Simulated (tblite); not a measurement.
## Run report: CHFO2Si, energy and gradient calculation

- system: CHFO2Si
- method: GFN1-xTB, R-SCC (tblite 0.8.0)

A bond length was changed on purpose from its optimised value.

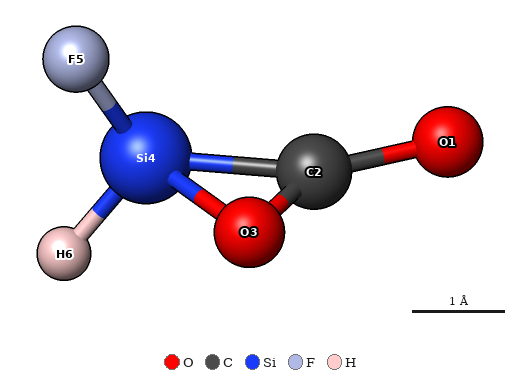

Figure 1. The structure as given in the input (ball-and-stick view, seen at a tilt; atoms are numbered from 1 in the order of the input).

Input file (calc.py):
```python
"""GFN1-xTB energy and gradient"""
import json
import numpy as np
from tblite.interface import Calculator
from tblite.interface import symbols_to_numbers

symbols = list(map(str, np.loadtxt("input.xyz", skiprows=2, usecols=0, dtype=str, ndmin=1)))
numbers = np.array(symbols_to_numbers(symbols))
positions = np.loadtxt("input.xyz", skiprows=2, usecols=(1, 2, 3), ndmin=2) / 0.5291772

calculator = Calculator("GFN1-xTB", numbers, positions, charge=0, uhf=0)
calculator.set("verbosity", 0)
calculator.set("accuracy", 0.1)
res = calculator.singlepoint()

print(f"E(total): {res.get('energy') * 27.211386:.8f} eV")
eps = np.atleast_2d(res.get("orbital-energies")) * 27.211386
occ = np.atleast_2d(res.get("orbital-occupations"))
filled = occ.sum(axis=0) if eps.shape[0] == 1 else occ[0]
homo = np.nonzero(filled > 0.5)[0].max()
print(f"HOMO {eps[0, homo]:.4f} eV")
if homo + 1 < eps.shape[1]:
    print(f"LUMO {eps[0, homo + 1]:.4f} eV, gap {eps[0, homo + 1] - eps[0, homo]:.4f} eV")
mu = res.get("dipole") * 2.541746
print(f"dipole: {np.linalg.norm(mu):.4f} D, components " + " ".join(f"{c:.4f}" for c in mu))
q = res.get("charges")
g = res.get("gradient")
print("atom     charge      dE/dx        dE/dy        dE/dz   (Eh/bohr)")
for i, s in enumerate(symbols):
    print(f"{s:<2}{i + 1:<3} {q[i]:9.4f} {g[i, 0]:12.7f} {g[i, 1]:12.7f} {g[i, 2]:12.7f}")
print(f"gradient norm {np.linalg.norm(g):.6f} Eh/bohr")
out = {k: np.asarray(res.get(k)).tolist() for k in ("energy", "gradient", "charges", "dipole", "orbital-energies", "orbital-occupations")}
out.update(symbols=symbols, positions=(positions * 0.529177210903).tolist())
json.dump(out, open("results.json", "w"))
```

File input.xyz:
```
6

O     -0.026676    -2.575136    -0.516321
C      0.158040    -1.104390    -0.142950
O      1.090280    -0.271000     0.185040
Si    -0.473440     0.627010     0.128270
F     -0.293010     1.635650    -1.104180
H     -0.497820     1.348470     1.363980
```

Hardware: 1 thread of Intel Xeon @ 2.70GHz, 189 GiB of memory available, shared host.

Launched with:
```bash
python calc.py
```

Output:
```
E(total): -517.46163021 eV
HOMO -11.8679 eV
LUMO -9.3417 eV, gap 2.5262 eV
dipole: 6.9082 D, components -2.5417 5.8900 2.5633
atom     charge      dE/dx        dE/dy        dE/dz   (Eh/bohr)
O 1     -0.5475   -0.0366195   -0.1993126   -0.0517641
C 2      0.5177    0.0547031    0.1723576    0.0478808
O 3     -0.3684   -0.0101944    0.0112497   -0.0021125
Si4      0.5515   -0.0151694    0.0081582    0.0176993
F 5     -0.1927    0.0063779    0.0077371   -0.0129270
H 6      0.0394    0.0009023   -0.0001900    0.0012235
gradient norm 0.282583 Eh/bohr
```

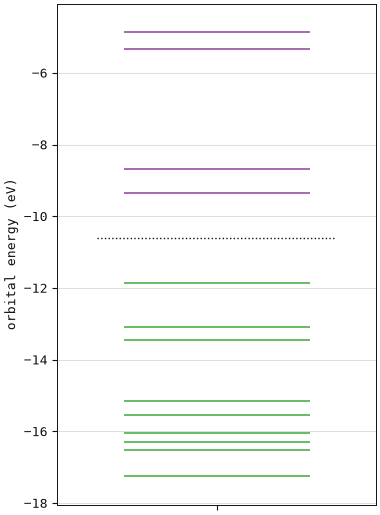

Figure 2. Orbital energies near the frontier; the dotted line parts filled from empty levels, and levels within 0.02 eV of each other stand side by side. Highest filled −11.87 eV, lowest empty −9.34 eV, 2.53 eV apart.

Summary:

```json
{"quantity": "outcome", "value": "converged"}
{"quantity": "total energy", "value": "−19.016364 hartree"}
{"quantity": "basis functions", "value": "27"}
{"quantity": "largest force", "value": "10.755 eV/Å"}
{"quantity": "HOMO", "value": "−11.87 eV"}
{"quantity": "LUMO", "value": "−9.34 eV"}
{"quantity": "dipole moment", "value": "6.91 D"}
{"quantity": "peak memory", "value": "0.066 GiB"}
```

Cost: the tblite run behind this (6 atoms in its input) needed 0.27 s (wall time) on one thread of Intel Xeon at 2.7 GHz. The machine was shared, so the time is rough.
